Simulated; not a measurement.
# Electrostatic potential of Ag(110)-(1x2) missing row

A slab of Ag(110)-(1x2) missing row between vacuum on both sides (PBEsol, 8 × 20 k-points in the plane). The curve is the electrostatic potential energy of an electron, averaged over planes parallel to the surface; zero is the Fermi level.

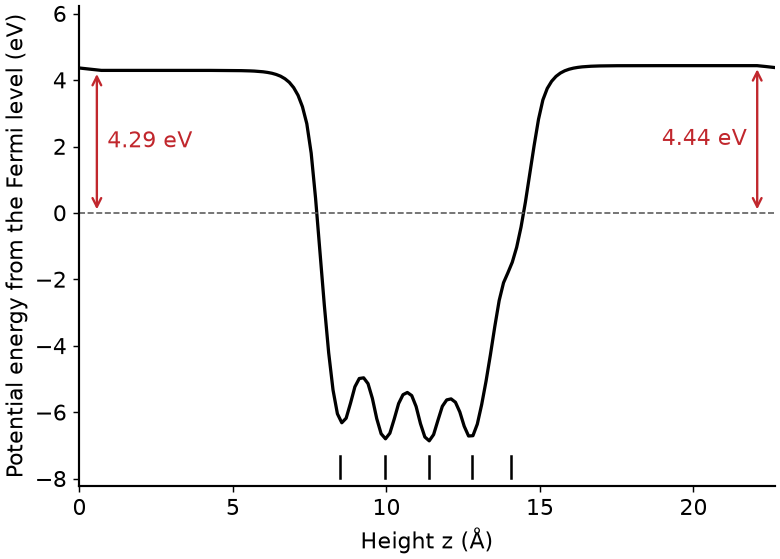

Away from the slab the potential is flat, and its height above the Fermi level is the work function: 4.44 eV on the upper face and 4.29 eV on the lower one. The difference of 0.15 eV is the step that the slab's dipole makes between its two sides. The ticks at the foot mark the five atomic layers, 5.6 Å from the first to the last. Rows are missing on the upper face alone. Near the atoms the curve depends on how their cores are smoothed; only its flat parts count here. With so few layers the work function can still change by about a tenth of an eV as the slab grows.

Values given without a source come from calculations.

Measured cost: 2.2 min on 4 threads of Arm Neoverse V2, shared host (SCF and DOS, PBEsol, Ag, 9 atoms, k-mesh 8×20×1, cutoff 420 eV).
